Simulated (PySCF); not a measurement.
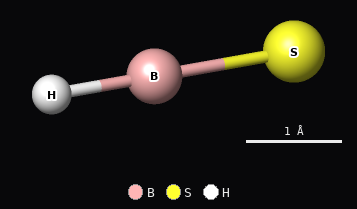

Fig. 1: The structure (ball-and-stick view, seen at a tilt).

# Single-point calculation of BHS

- system: BHS (hydrogen boron sulfide)
- method: CCSDTQ/STO-6G, RHF (PySCF 2.14.0)

The geometry comes from this level: PBE0-D4/def2-TZVP.

Output:
```
converged SCF energy = -421.364149347634
_make_eris_incore_RCCSDTQ

WARN: A large `blksize` is being used, which may cause large memory consumption
      for storing contraction intermediates. If memory is sufficient, consider using
      `pyscf.cc.rccsdtq_highm.RCCSDTQ` instead.

RCCSDTQ converged
E(RCCSDTQ) = -421.4847397333629   E_corr = -0.1205903857288963
E_corr(same-spin) = -0.0197591850802614
E_corr(oppo-spin) = -0.100831200648635
Final energy -421.4847397333629
```

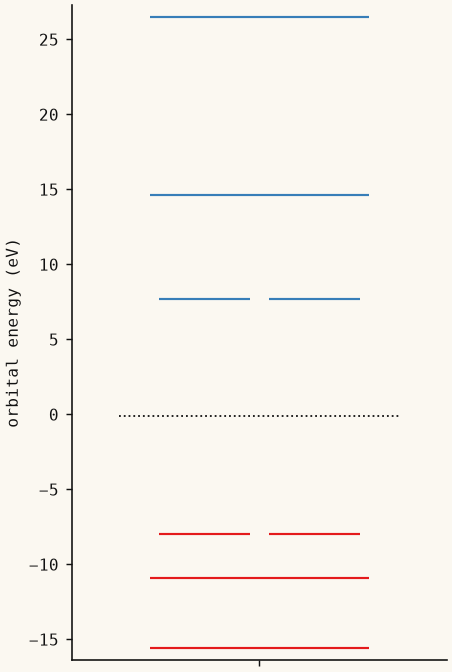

Fig. 2: Orbital energies near the frontier (SCF reference); the dotted line parts filled from empty levels, and levels within 0.02 eV of each other stand side by side. Highest filled −7.97 eV, lowest empty 7.70 eV, 15.67 eV apart.

The run was set up as follows.

Input (calc.py):
```python
from pyscf import gto, scf, cc

mol = gto.Mole()
mol.atom = '''
B       -0.038660      -0.014560       0.134750
S        0.399170       0.147640      -1.393290
H       -0.360510      -0.133080       1.258530
'''
mol.verbose = 3
mol.max_memory = 1860
mol.spin = 0
mol.charge = 0
mol.basis = 'sto-6g'
mol.build()

hf = scf.RHF(mol)
hf.conv_tol = 1e-10
hf.kernel()
if not hf.converged:
    hf = hf.newton().run(hf.mo_coeff, hf.mo_occ)

mycc = cc.CCSDTQ(hf, frozen=6)
mycc.kernel()
energy = mycc.e_tot
print('Final energy', energy)
```

Command:
```bash
OMP_NUM_THREADS=1 python calc.py
```

Summary:

```json
{"quantity": "outcome", "value": "converged"}
{"quantity": "total energy", "value": "−421.484740 hartree"}
{"quantity": "SCF energy", "value": "−421.364149 hartree"}
{"quantity": "correlation energy", "value": "−0.120590 hartree"}
{"quantity": "basis functions", "value": "15"}
{"quantity": "T1 diagnostic", "value": "0.023"}
{"quantity": "HOMO of the SCF reference", "value": "−7.97 eV"}
{"quantity": "LUMO of the SCF reference", "value": "7.70 eV"}
{"quantity": "hardware", "value": "1 thread of Arm Neoverse V1, 24 GiB of memory available, shared host"}
{"quantity": "wall time", "value": "3.9 s"}
{"quantity": "peak memory", "value": "0.11 GiB"}
```

Remarks:

Also noted for this run: large T1 diagnostic.
